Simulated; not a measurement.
# 2H-MoSe₂ monolayer from above and from the side

2H-MoSe₂ monolayer; a = 3.282 Å in the plane. This is the relaxed structure, by PBE with D3(BJ) dispersion.

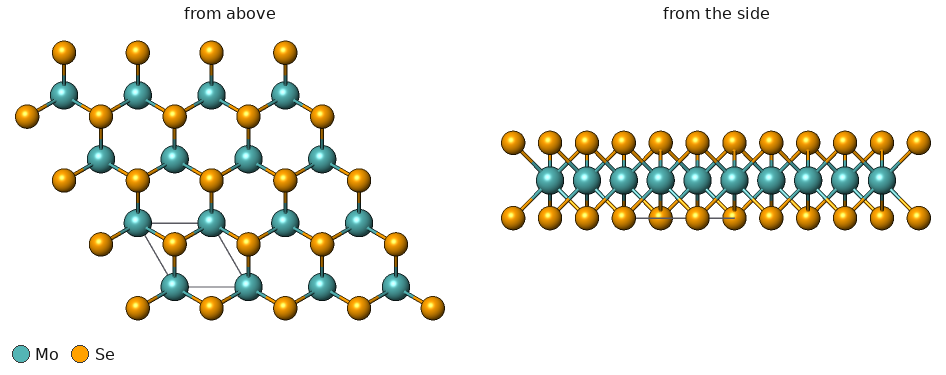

From bottom to top the planes hold Se, Mo, Se, and the layer measures 3.35 Å from the lowest to the highest nuclei. Around each Mo lie six Se, at the corners of a trigonal prism, 2.53 Å away. Seen from above, the lower neighbours of Mo hide right under the upper ones, as in any trigonal prism that stands upright.

Measured cost: 44 s on 2 threads of Intel Xeon Platinum 8488C (Sapphire Rapids), shared host (cell relaxation, PBE-D3(BJ), MoSe2, 3 atoms, k-mesh 12×12×1, cutoff 420 eV).
